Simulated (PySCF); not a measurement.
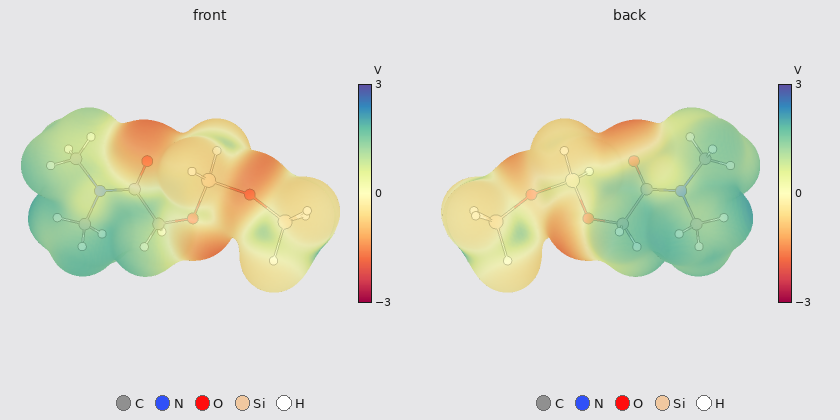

Figure 1: C₄H₁₃NO₃Si₂ (SMILES CN(C)C(=O)CO[SiH2]O[SiH3]). The molecular electrostatic potential painted on the density surface at 0.004 e/bohr³, seen from the front and from behind; red is negative and blue positive.

Geometry: GFN2-xTB.

These are results of PBE0/pcSseg-1, SCF density, gas phase, non-relativistic (PySCF), not measurements.

```xyz
23

C    -3.3307    0.7893   -0.3377
N    -2.3005   -0.1965   -0.0828
C    -2.7336   -1.5469    0.1909
C    -1.0116    0.1787   -0.0786
O    -0.6543    1.3247   -0.3002
C     0.0265   -0.8873    0.2176
O     1.2975   -0.3710    0.2035
Si    1.7358    1.1785   -0.0897
O     3.3514    1.0513    0.0945
Si    4.7410    0.2523    0.1652
H    -3.8848    0.5347   -1.2431
H    -2.8489    1.7556   -0.4704
H    -4.0214    0.8419    0.5057
H    -3.8110   -1.5988    0.0550
H    -2.2648   -2.2602   -0.4892
H    -2.4986   -1.8410    1.2167
H    -0.1782   -1.3256    1.2053
H    -0.0498   -1.6862   -0.5347
H     1.4022    2.1126    0.9745
H     1.5910    1.5816   -1.4811
H     5.1073   -0.2057   -1.1785
H     5.6939    1.2412    0.6703
H     4.6369   -0.8961    1.0697
```

> Describe the electrostatic potential map.

The most negative region (about −1.6 V) lies over O5, O7 and O9, the most positive (about +2.0 V) over Si10 and H14.

Timing: the PBE0/pcSseg-1 NMR shielding run behind this (23 atoms in its input) needed 2.3 min on one thread of Arm Neoverse N1, with a peak memory of 1.2 GiB. The host was shared, so the time is rough.
